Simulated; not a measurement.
# Transmission over the surface Brillouin zone: Pd(111) / one layer of Au(111) / Pd(111)

Electrons pass Pd(111) / one layer of Au(111) / Pd(111) along the stacking direction (PBE). Each point is one wave vector in the plane, which is kept on the way through; one spin is counted, at the Fermi level. The mesh has 20 × 20 points. All parts share one lattice in the plane, so those that would have another are stretched or squeezed there. The atoms stand where they were built, without relaxation. Spin–orbit coupling is left out.

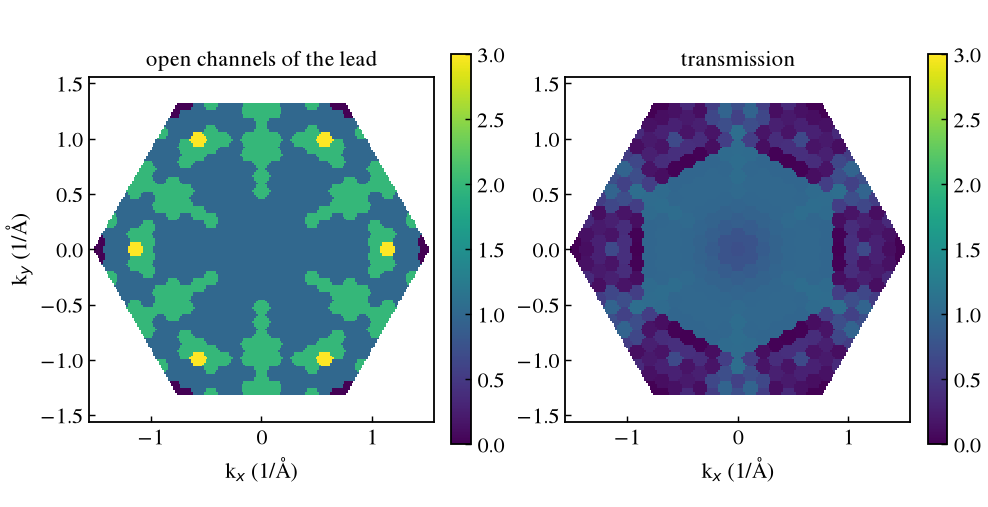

Averaged over the zone the lead offers 1.31 channels a cell and 0.62 passes, 48 %.

Unless a measurement is named, the values are calculated.

Run time: 32 s on 4 threads of Arm Neoverse V1, shared host (SCF and transmission, PBE, Pd8Au, 9 atoms, k-mesh 13×13×2, cutoff 420 eV).
